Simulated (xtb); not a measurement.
**GFN0-xTB run of CH2FNSSi (SMILES FC1=N[SiH2]S1)**

What is the vertical singlet–triplet gap of CH2FNSSi at GFN0-xTB? 

The calculation is run with xtb 6.7.1.

21 further runs of the same task are left out: 21 set aside as unsound or not needed.

### 1 The system as given

CH2FNSSi: 7 atoms, total charge 0, spin state singlet. SMILES: `FC1=N[SiH2]S1`. The shape is that of a PBE0-D4/def2-TZVP optimisation.

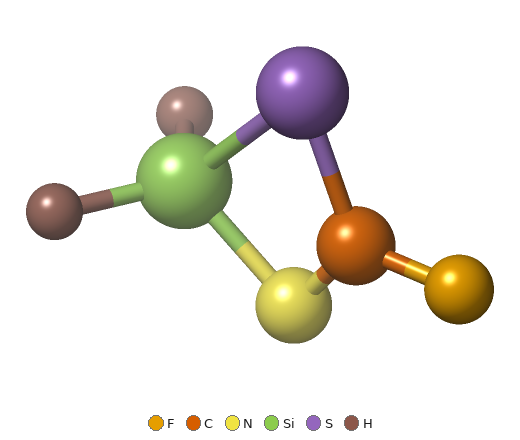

Viewed from a chosen angle; fluorine amber, carbon orange, nitrogen yellow, silicon green, sulfur purple, hydrogen brown.

### 2 Energy and gradient at GFN0-xTB

struc.tmol

```
$coord
      2.169027645845     -3.664745873487      2.148807576312  f
      1.041428067281     -1.757256323290      1.017806490723  c
     -1.270462873586     -1.730800157545      0.418385363992  n
     -0.992484160653      1.316383218414     -0.859636414092  si
      2.925107068308      0.934469568627      0.305568714352  s
     -2.403920603136      3.300973594496      0.506824546625  h
     -1.353610823069      1.472285623696     -3.624305734420  h
$end
```

Command:

```console
xtb struc.tmol --grad --gfn0 > struc.out 2> xtb.err
```

The log of the run:

```text
* xtb version 6.7.1
[...]
[WARNING] Please study the warnings concerning your input carefully
-1- prog_main_parseArguments: The use of '--gfn0' is discouraged, please use '--gfn 0' next time
########################################################################
[...]
          :  # basis functions                  36          :
[...]
          :  # electrons                        28          :
[...]
 Zeroth order Hamiltonian       ...        0 min,  0.000 sec ( 12.409%)
[...]
         ::                     SUMMARY                     ::
         :::::::::::::::::::::::::::::::::::::::::::::::::::::
         :: total energy             -15.132719439263 Eh    ::
         :: gradient norm              0.074496581490 Eh/a0 ::
         :: HOMO-LUMO gap              4.108191096139 eV    ::
         ::.................................................::
         :: H0 energy                -15.106092063911 Eh    ::
         :: repulsion energy           0.112064636066 Eh    ::
         :: electrostat energy        -0.115957991781 Eh    ::
         :: -> Gsolv                   0.000000000000 Eh    ::
         ::    -> Gsasa                0.000000000000 Eh    ::
         ::    -> Gshift               0.000000000000 Eh    ::
         :: dispersion energy         -0.001990738188 Eh    ::
         :: short-range corr.         -0.020743281449 Eh    ::
         :: add. restraining           0.000000000000 Eh    ::
         :: total charge              -0.000000000000 e     ::
         :::::::::::::::::::::::::::::::::::::::::::::::::::::
[...]
        14        2.0000           -0.4198757             -11.4254 (HOMO)
        15                         -0.2689024              -7.3172 (LUMO)
[...]
     #   Z          covCN         q      C6AA      α(0)
     1   9 f        0.800    -0.236    11.667     3.934
     2   6 c        3.387     0.625    16.103     6.243
     3   7 n        1.794    -0.777    44.410     9.907
     4  14 si       4.239     0.571   134.555    21.408
     5  16 s        1.921    -0.122   143.547    20.201
     6   1 h        0.914    -0.030     3.643     2.985
     7   1 h        0.914    -0.030     3.643     2.985
[...]
     #   Z sym  total        # sym  WBO       # sym  WBO       # sym  WBO
 ---------------------------------------------------------------------------
     1   9 f    1.267 --     2 c    1.074
     2   6 c    3.802 --     3 n    1.571     1 f    1.074     5 s    1.072
     3   7 n    2.710 --     2 c    1.571     4 si   0.897     5 s    0.133
     4  14 si   3.703 --     5 s    0.928     3 n    0.897     6 h    0.881
                             7 h    0.881
     5  16 s    2.233 --     2 c    1.072     4 si   0.928     3 n    0.133
     6   1 h    0.925 --     4 si   0.881
     7   1 h    0.925 --     4 si   0.881
 ---------------------------------------------------------------------------
[...]
          | TOTAL ENERGY              -15.132719439263 Eh   |
          | GRADIENT NORM               0.074496581490 Eh/α |
          | HOMO-LUMO GAP               4.108191096139 eV   |
           -------------------------------------------------
[...]
```

Standard error:

```text
normal termination of xtb
```

Run time: 0.038 s. Hardware: 1 thread of Intel Xeon Platinum 8259CL at 2.50GHz (Skylake/Cascade Lake), shared host.

### 3 The triplet at the same level

xcontrol

```
$chrg 0
$spin 2
$end
```

struc.tmol is that of step 2.

Command:

```console
xtb struc.tmol --grad --input xcontrol --gfn0 --json > run.log
```

The log of the run, cut to the lines that bear on the results:

```text
* xtb version 6.7.1
[...]
          :  # basis functions                  36          :
[...]
          :  # electrons                        28          :
[...]
 Zeroth order Hamiltonian       ...        0 min,  0.000 sec ( 11.967%)
[...]
         ::                     SUMMARY                     ::
         :::::::::::::::::::::::::::::::::::::::::::::::::::::
         :: total energy             -14.981947075138 Eh    ::
         :: gradient norm              0.191236945338 Eh/a0 ::
         :: HOMO-LUMO gap              0.454748833024 eV    ::
         ::.................................................::
         :: H0 energy                -14.955319699787 Eh    ::
         :: repulsion energy           0.112064636066 Eh    ::
         :: electrostat energy        -0.115957991781 Eh    ::
         :: -> Gsolv                   0.000000000000 Eh    ::
         ::    -> Gsasa                0.000000000000 Eh    ::
         ::    -> Gshift               0.000000000000 Eh    ::
         :: dispersion energy         -0.001990738188 Eh    ::
         :: short-range corr.         -0.020743281449 Eh    ::
         :: add. restraining           0.000000000000 Eh    ::
         :: total charge              -0.000000000000 e     ::
         :::::::::::::::::::::::::::::::::::::::::::::::::::::
[...]
        15        0.9998           -0.2689024              -7.3172 (HOMO)
        16        0.0002           -0.2521907              -6.8625 (LUMO)
[...]
     #   Z sym  total        # sym  WBO       # sym  WBO       # sym  WBO
 ---------------------------------------------------------------------------
     1   9 f    1.150 --     2 c    0.986
     2   6 c    3.452 --     3 n    1.344     5 s    1.058     1 f    0.986
     3   7 n    2.513 --     2 c    1.344     4 si   0.957     5 s    0.107
     4  14 si   3.631 --     3 n    0.957     6 h    0.875     7 h    0.875
                             5 s    0.835
     5  16 s    2.083 --     2 c    1.058     4 si   0.835     3 n    0.107
     6   1 h    0.924 --     4 si   0.875
     7   1 h    0.924 --     4 si   0.875
 ---------------------------------------------------------------------------
[...]
          | TOTAL ENERGY              -14.981947075138 Eh   |
          | GRADIENT NORM               0.191236945338 Eh/α |
          | HOMO-LUMO GAP               0.454748833024 eV   |
           -------------------------------------------------
[...]
```

Standard error:

```text
normal termination of xtb
```

Run time: 0.038 s. Hardware: 1 thread of Intel Xeon Platinum 8259CL at 2.50GHz (Skylake/Cascade Lake), shared host.

### 4 Summary of results

Level: GFN0-xTB.

| quantity | value |
| --- | --- |
| singlet: total energy | -15.13272 Eh |
| singlet: dipole moment | 2.60 D |
| singlet: HOMO energy | -11.43 eV |
| singlet: LUMO energy | -7.32 eV |
| singlet: HOMO–LUMO gap | 4.11 eV |
| singlet: dispersion energy | -5.23 kJ/mol |
| singlet: largest force on an atom | 2.696 eV/Å |
| singlet: mean polarisability (D4 model) | 67.7 bohr³ |
| triplet: total energy | -14.98195 Eh |
| triplet: dipole moment | 7.91 D |
| triplet: HOMO energy (partly filled) | -7.32 eV |
| triplet: LUMO energy | -6.86 eV |
| triplet: dispersion energy | -5.23 kJ/mol |
| triplet: largest force on an atom | 6.807 eV/Å |
| triplet: mean polarisability (D4 model) | 67.7 bohr³ |
| vertical energy of the triplet above the singlet | 4.103 eV |

In words: The method runs without spin polarisation, so open shells lack the exchange term that lowers high spin: such gaps come out too high and can have the wrong sign. The largest force (singlet) is 2.70 eV/Å: the shape isn't a stationary point for this species at this level. At this shape the triplet lies 4.10 eV (95 kcal/mol) above the singlet.
